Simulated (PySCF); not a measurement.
Single-point calculation, with input and output: HBr

The run: single-point calculation of HBr, SMILES Br. Method and program: BCCD(T)/SBKJC, RHF, core potentials sbkjc (PySCF 2.14.0).

The run did not end well. The geometry comes from this level: PBE0-D4/def2-TZVP.

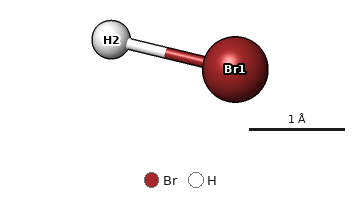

Figure 1. The structure (ball-and-stick view, seen at a tilt; atoms are numbered from 1 in the order of the input).

**Input file (input.py)**
```python
from pyscf import gto, cc
from pyscf.cc.bccd import bccd_kernel_

mol = gto.M(
    atom=[
    ('Br', (-0.603220, 0.217960, -0.305050)),
    ('H', (0.603220, -0.217960, 0.305050)),
],
    basis='sbkjc',
    verbose=3,
    ecp={'Br': 'sbkjc'},
    max_memory=1860,
)

mf = mol.RHF()
mf.conv_tol = 1e-10
mf.kernel()
if not mf.converged:
    mf = mf.newton().run(mf.mo_coeff, mf.mo_occ)

mycc = cc.CCSD(mf).run()
mycc = bccd_kernel_(mycc, diis=True)
e_t = mycc.ccsd_t()
e_tot = mycc.e_tot + e_t
print('E(%s) = %.9f' % ('BCCD(T)', e_tot))
```

Hardware: 1 thread of Arm Neoverse V1, 24 GiB of memory available, shared host.

Launched with:
```bash
OMP_NUM_THREADS=1 python input.py
```

**Output**
```
converged SCF energy = -13.7053124581192
E(CCSD) = -13.74624050172729  E_corr = -0.04092804360809439
BCCD loop starts.

******** <class 'pyscf.cc.ccsd.CCSD'> ********
CC2 = 0
CCSD nocc = 4, nmo = 10
max_cycle = 50
direct = 0
conv_tol = 1e-07
conv_tol_normt = 1e-05
diis_space = 6
diis_start_cycle = 0
diis_start_energy_diff = 1e+09
Init E_corr(CCSD) = -0.0408544953367108
cycle = 1  E_corr(CCSD) = -0.0414799056897509  dE = -0.000625410353  norm(t1,t2) = 0.0119411
cycle = 2  E_corr(CCSD) = -0.0413260544532397  dE = 0.000153851237  norm(t1,t2) = 0.0019301
cycle = 3  E_corr(CCSD) = -0.0412669261898015  dE = 5.91282634e-05  norm(t1,t2) = 0.00071704
cycle = 4  E_corr(CCSD) = -0.0412591763140285  dE = 7.74987577e-06  norm(t1,t2) = 0.000114758
cycle = 5  E_corr(CCSD) = -0.0412584769656168  dE = 6.99348412e-07  norm(t1,t2) = 2.80618e-05
cycle = 6  E_corr(CCSD) = -0.0412582595361285  dE = 2.17429488e-07  norm(t1,t2) = 3.28529e-06
cycle = 7  E_corr(CCSD) = -0.0412582085515831  dE = 5.09845454e-08  norm(t1,t2) = 3.9724e-07
CCSD converged
E(CCSD) = -13.74622205823297  E_corr = -0.04125820855158308
BCC iter:    0  E:     -13.746222058233  dE:    1.844e-05  |t1|:    1.338e-02

******** <class 'pyscf.cc.ccsd.CCSD'> ********
CC2 = 0
CCSD nocc = 4, nmo = 10
max_cycle = 50
direct = 0
conv_tol = 1e-07
conv_tol_normt = 1e-05
diis_space = 6
diis_start_cycle = 0
diis_start_energy_diff = 1e+09
Init E_corr(CCSD) = -0.0412322756338885
cycle = 1  E_corr(CCSD) = -0.0412278584388667  dE = 4.41719502e-06  norm(t1,t2) = 0.00220596
cycle = 2  E_corr(CCSD) = -0.0412183846882863  dE = 9.47375058e-06  norm(t1,t2) = 0.000557475
cycle = 3  E_corr(CCSD) = -0.0412139434893692  dE = 4.44119892e-06  norm(t1,t2) = 0.000189968
cycle = 4  E_corr(CCSD) = -0.0412144375021751  dE = -4.94012806e-07  norm(t1,t2) = 1.14103e-05
cycle = 5  E_corr(CCSD) = -0.0412144528979965  dE = -1.53958214e-08  norm(t1,t2) = 2.23809e-06
CCSD converged
E(CCSD) = -13.74621372395976  E_corr = -0.04121445289799653
BCC iter:    1  E:     -13.746213723960  dE:    8.334e-06  |t1|:    1.093e-02

******** <class 'pyscf.cc.ccsd.CCSD'> ********
CC2 = 0
CCSD nocc = 4, nmo = 10
max_cycle = 50
direct = 0
conv_tol = 1e-07
conv_tol_normt = 1e-05
diis_space = 6
diis_start_cycle = 0
diis_start_energy_diff = 1e+09
Init E_corr(CCSD) = -0.0412286042660658
cycle = 1  E_corr(CCSD) = -0.0451096243897421  dE = -0.00388102012  norm(t1,t2) = 0.0416744
cycle = 2  E_corr(CCSD) = -0.0450007445340257  dE = 0.000108879856  norm(t1,t2) = 0.00767546
cycle = 3  E_corr(CCSD) = -0.0449875299833793  dE = 1.32145506e-05  norm(t1,t2) = 0.00250098
cycle = 4  E_corr(CCSD) = -0.0449959113995358  dE = -8.38141616e-06  norm(t1,t2) = 0.000207925
cycle = 5  E_corr(CCSD) = -0.0449965628189269  dE = -6.51419391e-07  norm(t1,t2) = 2.60235e-05
cycle = 6  E_corr(CCSD) = -0.044995918694092  dE = 6.44124835e-07  norm(t1,t2) = 7.32542e-06
cycle = 7  E_corr(CCSD) = -0.0449958348687256  dE = 8.38253664e-08  norm(t1,t2) = 1.01706e-06
CCSD converged
E(CCSD) = -13.74599587287201  E_corr = -0.04499583486872562
BCC iter:    2  E:     -13.745995872872  dE:    2.179e-04  |t1|:    4.042e-02

******** <class 'pyscf.cc.ccsd.CCSD'> ********
CC2 = 0
CCSD nocc = 4, nmo = 10
max_cycle = 50
direct = 0
conv_tol = 1e-07
conv_tol_normt = 1e-05
diis_space = 6
diis_start_cycle = 0
diis_start_energy_diff = 1e+09
Init E_corr(CCSD) = -0.0412905360001651
cycle = 1  E_corr(CCSD) = -0.0405793757269952  dE = 0.000711160273  norm(t1,t2) = 0.0389945
cycle = 2  E_corr(CCSD) = -0.0410489671668474  dE = -0.00046959144  norm(t1,t2) = 0.00770931
cycle = 3  E_corr(CCSD) = -0.0412324967386009  dE = -0.000183529572  norm(t1,t2) = 0.00241713
cycle = 4  E_corr(CCSD) = -0.0412298467060351  dE = 2.65003257e-06  norm(t1,t2) = 0.000219182
cycle = 5  E_corr(CCSD) = -0.0412287175509902  dE = 1.12915504e-06  norm(t1,t2) = 2.56291e-05
cycle = 6  E_corr(CCSD) = -0.0412293614544306  dE = -6.4390344e-07  norm(t1,t2) = 6.54667e-06
cycle = 7  E_corr(CCSD) = -0.0412294409775013  dE = -7.95230707e-08  norm(t1,t2) = 9.02317e-07
CCSD converged
E(CCSD) = -13.74620356110492  E_corr = -0.04122944097750132
BCC iter:    3  E:     -13.746203561105  dE:   -2.077e-04  |t1|:    8.273e-03

******** <class 'pyscf.cc.ccsd.CCSD'> ********
CC2 = 0
CCSD nocc = 4, nmo = 10
max_cycle = 50
direct = 0
conv_tol = 1e-07
conv_tol_normt = 1e-05
diis_space = 6
diis_start_cycle = 0
diis_start_energy_diff = 1e+09
Init E_corr(CCSD) = -0.0412173673652792
cycle = 1  E_corr(CCSD) = -0.0411791515924779  dE = 3.82157728e-05  norm(t1,t2) = 0.00246465
cycle = 2  E_corr(CCSD) = -0.0412043738702993  dE = -2.52222778e-05  norm(t1,t2) = 0.000615476
cycle = 3  E_corr(CCSD) = -0.0412145880336569  dE = -1.02141634e-05  norm(t1,t2) = 0.000206474
cycle = 4  E_corr(CCSD) = -0.0412141554673647  dE = 4.32566292e-07  norm(t1,t2) = 1.39261e-05
cycle = 5  E_corr(CCSD) = -0.0412141024648409  dE = 5.30025239e-08  norm(t1,t2) = 1.38932e-06
CCSD converged
E(CCSD) = -13.74621413583433  E_corr = -0.04121410246484086
BCC iter:    4  E:     -13.746214135834  dE:   -1.057e-05  |t1|:    1.097e-02

******** <class 'pyscf.cc.ccsd.CCSD'> ********
CC2 = 0
CCSD nocc = 4, nmo = 10
max_cycle = 50
direct = 0
conv_tol = 1e-07
conv_tol_normt = 1e-05
diis_space = 6
diis_start_cycle = 0
diis_start_energy_diff = 1e+09
Init E_corr(CCSD) = -0.0412421568528152
cycle = 1  E_corr(CCSD) = -0.0416468477973439  dE = -0.000404690945  norm(t1,t2) = 0.0101002
cycle = 2  E_corr(CCSD) = -0.0415507097596981  dE = 9.61380376e-05  norm(t1,t2) = 0.00196836
cycle = 3  E_corr(CCSD) = -0.0415151944672579  dE = 3.55152924e-05  norm(t1,t2) = 0.00062857
cycle = 4  E_corr(CCSD) = -0.0415165100197544  dE = -1.3155525e-06  norm(t1,t2) = 5.39848e-05
cycle = 5  E_corr(CCSD) = -0.0415167474277499  dE = -2.37407995e-07  norm(t1,t2) = 6.24445e-06
cycle = 6  E_corr(CCSD) = -0.0415165985789942  dE = 1.48848756e-07  norm(t1,t2) = 1.69848e-06
cycle = 7  E_corr(CCSD) = -0.0415165744854567  dE = 2.40935374e-08  norm(t1,t2) = 2.43851e-07
CCSD converged
E(CCSD) = -13.74615972008949  E_corr = -0.04151657448545674
BCC iter:    5  E:     -13.746159720089  dE:    5.442e-05  |t1|:    5.582e-03

******** <class 'pyscf.cc.ccsd.CCSD'> ********
CC2 = 0
CCSD nocc = 4, nmo = 10
max_cycle = 50
direct = 0
conv_tol = 1e-07
conv_tol_normt = 1e-05
diis_space = 6
diis_start_cycle = 0
diis_start_energy_diff = 1e+09
Init E_corr(CCSD) = -0.0414344938771924
cycle = 1  E_corr(CCSD) = -0.0413519153338483  dE = 8.25785433e-05  norm(t1,t2) = 0.00363639
cycle = 2  E_corr(CCSD) = -0.0413755960478698  dE = -2.3680714e-05  norm(t1,t2) = 0.000986713
cycle = 3  E_corr(CCSD) = -0.0413848452386988  dE = -9.24919083e-06  norm(t1,t2) = 0.000336461
cycle = 4  E_corr(CCSD) = -0.0413841567866675  dE = 6.88452031e-07  norm(t1,t2) = 2.0081e-05
cycle = 5  E_corr(CCSD) = -0.0413841007639812  dE = 5.60226863e-08  norm(t1,t2) = 1.88912e-06
CCSD converged
E(CCSD) = -13.74617257299566  E_corr = -0.04138410076398116
BCC iter:    6  E:     -13.746172572996  dE:   -1.285e-05  |t1|:    1.807e-03

******** <class 'pyscf.cc.ccsd.CCSD'> ********
CC2 = 0
CCSD nocc = 4, nmo = 10
max_cycle = 50
direct = 0
conv_tol = 1e-07
conv_tol_normt = 1e-05
diis_space = 6
diis_start_cycle = 0
diis_start_energy_diff = 1e+09
Init E_corr(CCSD) = -0.041264742064072
cycle = 1  E_corr(CCSD) = -0.0411197479208197  dE = 0.000144994143  norm(t1,t2) = 0.00622396
cycle = 2  E_corr(CCSD) = -0.0411942611098519  dE = -7.4513189e-05  norm(t1,t2) = 0.001223
cycle = 3  E_corr(CCSD) = -0.0412229175222703  dE = -2.86564124e-05  norm(t1,t2) = 0.000386398
cycle = 4  E_corr(CCSD) = -0.0412223976319105  dE = 5.1989036e-07  norm(t1,t2) = 3.3981e-05
cycle = 5  E_corr(CCSD) = -0.0412222348146288  dE = 1.62817282e-07  norm(t1,t2) = 3.94072e-06
cycle = 6  E_corr(CCSD) = -0.0412223312757752  dE = -9.64611464e-08  norm(t1,t2) = 1.04097e-06
CCSD converged
E(CCSD) = -13.74620649985738  E_corr = -0.04122233127577523
BCC iter:    7  E:     -13.746206499857  dE:   -3.393e-05  |t1|:    8.944e-03

******** <class 'pyscf.cc.ccsd.CCSD'> ********
CC2 = 0
CCSD nocc = 4, nmo = 10
max_cycle = 50
direct = 0
conv_tol = 1e-07
conv_tol_normt = 1e-05
diis_space = 6
diis_start_cycle = 0
diis_start_energy_diff = 1e+09
Init E_corr(CCSD) = -0.0411912689920552
cycle = 1  E_corr(CCSD) = -0.0411085809280364  dE = 8.2688064e-05  norm(t1,t2) = 0.00562694
cycle = 2  E_corr(CCSD) = -0.0411835889261705  dE = -7.50079981e-05  norm(t1,t2) = 0.00112194
cycle = 3  E_corr(CCSD) = -0.0412126679632395  dE = -2.90790371e-05  norm(t1,t2) = 0.000354128
cycle = 4  E_corr(CCSD) = -0.0412122646148606  dE = 4.03348379e-07  norm(t1,t2) = 3.09739e-05
cycle = 5  E_corr(CCSD) = -0.0412121091160223  dE = 1.55498838e-07  norm(t1,t2) = 3.55296e-06
cycle = 6  E_corr(CCSD) = -0.0412121957546112  dE = -8.66385889e-08  norm(t1,t2) = 9.3262e-07
CCSD converged
E(CCSD) = -13.74623727424392  E_corr = -0.04121219575461121
BCC iter:    8  E:     -13.746237274244  dE:   -3.077e-05  |t1|:    1.588e-02

******** <class 'pyscf.cc.ccsd.CCSD'> ********
CC2 = 0
CCSD nocc = 4, nmo = 10
max_cycle = 50
direct = 0
conv_tol = 1e-07
conv_tol_normt = 1e-05
diis_space = 6
diis_start_cycle = 0
diis_start_energy_diff = 1e+09
Init E_corr(CCSD) = -0.0411778863336715
cycle = 1  E_corr(CCSD) = -0.0413024447181926  dE = -0.000124558385  norm(t1,t2) = 0.00501803
cycle = 2  E_corr(CCSD) = -0.0412412384370149  dE = 6.12062812e-05  norm(t1,t2) = 0.000962855
cycle = 3  E_corr(CCSD) = -0.0412179164764604  dE = 2.33219606e-05  norm(t1,t2) = 0.000302734
cycle = 4  E_corr(CCSD) = -0.0412182771573766  dE = -3.60680916e-07  norm(t1,t2) = 2.69845e-05
cycle = 5  E_corr(CCSD) = -0.0412184047347437  dE = -1.27577367e-07  norm(t1,t2) = 3.15715e-06
cycle = 6  E_corr(CCSD) = -0.0412183276105109  dE = 7.71242328e-08  norm(t1,t2) = 8.4798e-07
CCSD converged
E(CCSD) = -13.74620940813807  E_corr = -0.04121832761051092
BCC iter:    9  E:     -13.746209408138  dE:    2.787e-05  |t1|:    9.703e-03

******** <class 'pyscf.cc.ccsd.CCSD'> ********
CC2 = 0
CCSD nocc = 4, nmo = 10
max_cycle = 50
direct = 0
conv_tol = 1e-07
conv_tol_normt = 1e-05
diis_space = 6
diis_start_cycle = 0
diis_start_energy_diff = 1e+09
Init E_corr(CCSD) = -0.0412827412766563
cycle = 1  E_corr(CCSD) = -0.0423076106807769  dE = -0.0010248694  norm(t1,t2) = 0.0184944
cycle = 2  E_corr(CCSD) = -0.0421646005131407  dE = 0.000143010168  norm(t1,t2) = 0.00347349
cycle = 3  E_corr(CCSD) = -0.0421141757066016  dE = 5.04248065e-05  norm(t1,t2) = 0.0011094
cycle = 4  E_corr(CCSD) = -0.0421166943921954  dE = -2.51868559e-06  norm(t1,t2) = 9.64161e-05
cycle = 5  E_corr(CCSD) = -0.0421170664367142  dE = -3.72044519e-07  norm(t1,t2) = 1.14765e-05
cycle = 6  E_corr(CCSD) = -0.0421167900434518  dE = 2.76393262e-07  norm(t1,t2) = 3.17666e-06
cycle = 7  E_corr(CCSD) = -0.0421167479364662  dE = 4.21069856e-08  norm(t1,t2) = 4.38284e-07
CCSD converged
E(CCSD) = -13.74610929747411  E_corr = -0.04211674793646625
BCC iter:   10  E:     -13.746109297474  dE:    1.001e-04  |t1|:    1.333e-02

******** <class 'pyscf.cc.ccsd.CCSD'> ********
CC2 = 0
CCSD nocc = 4, nmo = 10
max_cycle = 50
direct = 0
conv_tol = 1e-07
conv_tol_normt = 1e-05
diis_space = 6
diis_start_cycle = 0
diis_start_energy_diff = 1e+09
Init E_corr(CCSD) = -0.0416055057991256
cycle = 1  E_corr(CCSD) = -0.041239989521327  dE = 0.000365516278  norm(t1,t2) = 0.0113665
cycle = 2  E_corr(CCSD) = -0.0413580283828412  dE = -0.000118038862  norm(t1,t2) = 0.00223564
cycle = 3  E_corr(CCSD) = -0.0414031601238709  dE = -4.5131741e-05  norm(t1,t2) = 0.000710904
cycle = 4  E_corr(CCSD) = -0.041401971286959  dE = 1.18883691e-06  norm(t1,t2) = 6.22631e-05
cycle = 5  E_corr(CCSD) = -0.0414016921634885  dE = 2.7912347e-07  norm(t1,t2) = 7.21318e-06
cycle = 6  E_corr(CCSD) = -0.0414018688107411  dE = -1.76647253e-07  norm(t1,t2) = 1.90288e-06
cycle = 7  E_corr(CCSD) = -0.0414018939197498  dE = -2.51090087e-08  norm(t1,t2) = 2.67506e-07
CCSD converged
E(CCSD) = -13.74617001434947  E_corr = -0.04140189391974979
BCC iter:   11  E:     -13.746170014349  dE:   -6.072e-05  |t1|:    1.060e-03

******** <class 'pyscf.cc.ccsd.CCSD'> ********
CC2 = 0
CCSD nocc = 4, nmo = 10
max_cycle = 50
direct = 0
conv_tol = 1e-07
conv_tol_normt = 1e-05
diis_space = 6
diis_start_cycle = 0
diis_start_energy_diff = 1e+09
Init E_corr(CCSD) = -0.0410934400900793
cycle = 1  E_corr(CCSD) = -0.0409555935731942  dE = 0.000137846517  norm(t1,t2) = 0.015052
cycle = 2  E_corr(CCSD) = -0.0411696680270488  dE = -0.000214074454  norm(t1,t2) = 0.00294454
cycle = 3  E_corr(CCSD) = -0.0412525833819016  dE = -8.29153549e-05  norm(t1,t2) = 0.000918514
cycle = 4  E_corr(CCSD) = -0.0412519601354038  dE = 6.23246498e-07  norm(t1,t2) = 8.32087e-05
cycle = 5  E_corr(CCSD) = -0.0412515268861932  dE = 4.33249211e-07  norm(t1,t2) = 9.69548e-06
cycle = 6  E_corr(CCSD) = -0.0412517704415314  dE = -2.43555338e-07  norm(t1,t2) = 2.5244e-06
cycle = 7  E_corr(CCSD) = -0.0412518027908724  dE = -3.23493409e-08  norm(t1,t2) = 3.41917e-07
CCSD converged
E(CCSD) = -13.74625359238818  E_corr = -0.04125180279087238
BCC iter:   12  E:     -13.746253592388  dE:   -8.358e-05  |t1|:    1.940e-02

******** <class 'pyscf.cc.ccsd.CCSD'> ********
CC2 = 0
CCSD nocc = 4, nmo = 10
max_cycle = 50
direct = 0
conv_tol = 1e-07
conv_tol_normt = 1e-05
diis_space = 6
diis_start_cycle = 0
diis_start_energy_diff = 1e+09
Init E_corr(CCSD) = -0.0411433633754864
cycle = 1  E_corr(CCSD) = -0.0413557591142163  dE = -0.000212395739  norm(t1,t2) = 0.00821433
cycle = 2  E_corr(CCSD) = -0.0412563386948826  dE = 9.94204193e-05  norm(t1,t2) = 0.00157395
cycle = 3  E_corr(CCSD) = -0.0412185465500434  dE = 3.77921448e-05  norm(t1,t2) = 0.000495352
cycle = 4  E_corr(CCSD) = -0.0412191598035354  dE = -6.13253492e-07  norm(t1,t2) = 4.40882e-05
cycle = 5  E_corr(CCSD) = -0.0412193667869977  dE = -2.06983462e-07  norm(t1,t2) = 5.15287e-06
cycle = 6  E_corr(CCSD) = -0.0412192414393514  dE = 1.25347646e-07  norm(t1,t2) = 1.38935e-06
cycle = 7  E_corr(CCSD) = -0.0412192222241179  dE = 1.92152335e-08  norm(t1,t2) = 1.90496e-07
CCSD converged
E(CCSD) = -13.74620786558116  E_corr = -0.04121922222411795
BCC iter:   13  E:     -13.746207865581  dE:    4.573e-05  |t1|:    9.250e-03

******** <class 'pyscf.cc.ccsd.CCSD'> ********
CC2 = 0
CCSD nocc = 4, nmo = 10
max_cycle = 50
direct = 0
conv_tol = 1e-07
conv_tol_normt = 1e-05
diis_space = 6
diis_start_cycle = 0
diis_start_energy_diff = 1e+09
Init E_corr(CCSD) = -0.0412253937803641
cycle = 1  E_corr(CCSD) = -0.0412591175823086  dE = -3.37238019e-05  norm(t1,t2) = 0.00153082
cycle = 2  E_corr(CCSD) = -0.0412452865376687  dE = 1.38310446e-05  norm(t1,t2) = 0.000376624
cycle = 3  E_corr(CCSD) = -0.04123988103436  dE = 5.40550331e-06  norm(t1,t2) = 0.000126328
cycle = 4  E_corr(CCSD) = -0.0412401892517738  dE = -3.08217414e-07  norm(t1,t2) = 8.59831e-06
cycle = 5  E_corr(CCSD) = -0.0412402220563261  dE = -3.28045523e-08  norm(t1,t2) = 8.61386e-07
CCSD converged
E(CCSD) = -13.74620119379018  E_corr = -0.04124022205632608
BCC iter:   14  E:     -13.746201193790  dE:    6.672e-06  |t1|:    7.915e-03

******** <class 'pyscf.cc.ccsd.CCSD'> ********
CC2 = 0
CCSD nocc = 4, nmo = 10
max_cycle = 50
direct = 0
conv_tol = 1e-07
conv_tol_normt = 1e-05
diis_space = 6
diis_start_cycle = 0
diis_start_energy_diff = 1e+09
Init E_corr(CCSD) = -0.0412079053582154
cycle = 1  E_corr(CCSD) = -0.0411271538927064  dE = 8.07514655e-05  norm(t1,t2) = 0.00441368
cycle = 2  E_corr(CCSD) = -0.0411842725294133  dE = -5.71186367e-05  norm(t1,t2) = 0.000863209
cycle = 3  E_corr(CCSD) = -0.041206302669287  dE = -2.20301399e-05  norm(t1,t2) = 0.000271444
cycle = 4  E_corr(CCSD) = -0.0412060160206105  dE = 2.86648676e-07  norm(t1,t2) = 2.40859e-05
cycle = 5  E_corr(CCSD) = -0.0412058978075144  dE = 1.18213096e-07  norm(t1,t2) = 2.79578e-06
cycle = 6  E_corr(CCSD) = -0.0412059665031053  dE = -6.86955909e-08  norm(t1,t2) = 7.3891e-07
CCSD converged
E(CCSD) = -13.74622548779535  E_corr = -0.04120596650310534
BCC iter:   15  E:     -13.746225487795  dE:   -2.429e-05  |t1|:    1.339e-02

******** <class 'pyscf.cc.ccsd.CCSD'> ********
CC2 = 0
CCSD nocc = 4, nmo = 10
max_cycle = 50
direct = 0
conv_tol = 1e-07
conv_tol_normt = 1e-05
diis_space = 6
diis_start_cycle = 0
diis_start_energy_diff = 1e+09
Init E_corr(CCSD) = -0.0412061011324777
cycle = 1  E_corr(CCSD) = -0.0411844118740053  dE = 2.16892585e-05  norm(t1,t2) = 0.00130715
cycle = 2  E_corr(CCSD) = -0.0411998015006349  dE = -1.53896266e-05  norm(t1,t2) = 0.000287435
cycle = 3  E_corr(CCSD) = -0.0412058062096072  dE = -6.00470897e-06  norm(t1,t2) = 9.37174e-05
cycle = 4  E_corr(CCSD) = -0.0412055998257238  dE = 2.06383883e-07  norm(t1,t2) = 7.37273e-06
cycle = 5  E_corr(CCSD) = -0.0412055645382903  dE = 3.52874334e-08  norm(t1,t2) = 7.8921e-07
CCSD converged
E(CCSD) = -13.74623209403521  E_corr = -0.04120556453829034
BCC iter:   16  E:     -13.746232094035  dE:   -6.606e-06  |t1|:    1.473e-02

******** <class 'pyscf.cc.ccsd.CCSD'> ********
CC2 = 0
CCSD nocc = 4, nmo = 10
max_cycle = 50
direct = 0
conv_tol = 1e-07
conv_tol_normt = 1e-05
diis_space = 6
diis_start_cycle = 0
diis_start_energy_diff = 1e+09
Init E_corr(CCSD) = -0.041208184314033
cycle = 1  E_corr(CCSD) = -0.0412168388163761  dE = -8.65450234e-06  norm(t1,t2) = 0.00135491
cycle = 2  E_corr(CCSD) = -0.0412160725392603  dE = 7.66277116e-07  norm(t1,t2) = 0.000426135
cycle = 3  E_corr(CCSD) = -0.0412159537692672  dE = 1.18769993e-07  norm(t1,t2) = 0.000147476
cycle = 4  E_corr(CCSD) = -0.0412160465630837  dE = -9.27938165e-08  norm(t1,t2) = 7.15174e-06
CCSD converged
E(CCSD) = -13.7462311032456  E_corr = -0.04121604656308368
BCC iter:   17  E:     -13.746231103246  dE:    9.908e-07  |t1|:    1.485e-02

******** <class 'pyscf.cc.ccsd.CCSD'> ********
CC2 = 0
CCSD nocc = 4, nmo = 10
max_cycle = 50
direct = 0
conv_tol = 1e-07
conv_tol_normt = 1e-05
diis_space = 6
diis_start_cycle = 0
diis_start_energy_diff = 1e+09
Init E_corr(CCSD) = -0.0412677888130121
cycle = 1  E_corr(CCSD) = -0.0413520919031831  dE = -8.43030902e-05  norm(t1,t2) = 0.0140947
cycle = 2  E_corr(CCSD) = -0.0415889344578389  dE = -0.000236842555  norm(t1,t2) = 0.00277065
cycle = 3  E_corr(CCSD) = -0.0416803868616358  dE = -9.14524038e-05  norm(t1,t2) = 0.000856429
cycle = 4  E_corr(CCSD) = -0.0416802824974729  dE = 1.04364163e-07  norm(t1,t2) = 7.85022e-05
cycle = 5  E_corr(CCSD) = -0.041679847278391  dE = 4.35219082e-07  norm(t1,t2) = 9.09723e-06
cycle = 6  E_corr(CCSD) = -0.0416800783798431  dE = -2.31101452e-07  norm(t1,t2) = 2.35351e-06
cycle = 7  E_corr(CCSD) = -0.0416801079269421  dE = -2.9547099e-08  norm(t1,t2) = 3.15725e-07
CCSD converged
E(CCSD) = -13.74631092609512  E_corr = -0.04168010792694207
BCC iter:   18  E:     -13.746310926095  dE:   -7.982e-05  |t1|:    3.216e-02

******** <class 'pyscf.cc.ccsd.CCSD'> ********
CC2 = 0
CCSD nocc = 4, nmo = 10
max_cycle = 50
direct = 0
conv_tol = 1e-07
conv_tol_normt = 1e-05
diis_space = 6
diis_start_cycle = 0
diis_start_energy_diff = 1e+09
Init E_corr(CCSD) = -0.0411811043431704
cycle = 1  E_corr(CCSD) = -0.0414800727124254  dE = -0.000298968369  norm(t1,t2) = 0.0142851
cycle = 2  E_corr(CCSD) = -0.0412936121796451  dE = 0.000186460533  norm(t1,t2) = 0.00272961
cycle = 3  E_corr(CCSD) = -0.041222748685177  dE = 7.08634945e-05  norm(t1,t2) = 0.000856087
cycle = 4  E_corr(CCSD) = -0.041223648598224  dE = -8.99913047e-07  norm(t1,t2) = 7.64527e-05
cycle = 5  E_corr(CCSD) = -0.0412240186246641  dE = -3.7002644e-07  norm(t1,t2) = 8.9223e-06
cycle = 6  E_corr(CCSD) = -0.0412238021940046  dE = 2.1643066e-07  norm(t1,t2) = 2.41507e-06
cycle = 7  E_corr(CCSD) = -0.0412237681472225  dE = 3.40467821e-08  norm(t1,t2) = 3.30013e-07
CCSD converged
E(CCSD) = -13.74623038403885  E_corr = -0.04122376814722248
BCC iter:   19  E:     -13.746230384039  dE:    8.054e-05  |t1|:    1.495e-02

WARN: BCC: not converged, max_cycle reached.

CCSD(T) correction = -0.00035310336414845
E(BCCD(T)) = -13.746583487
```

**Outcome**

| quantity | value |
| --- | --- |
| outcome | not converged |
| total energy | −13.746583 hartree |
| SCF energy | −13.705312 hartree |
| correlation energy | −0.041271 hartree |
| (T) correction | −0.000353 hartree |
| basis functions | 10 |
| wall time | 1.8 s |
| peak memory | 0.12 GiB |

The run did not converge. Its last values are not results.
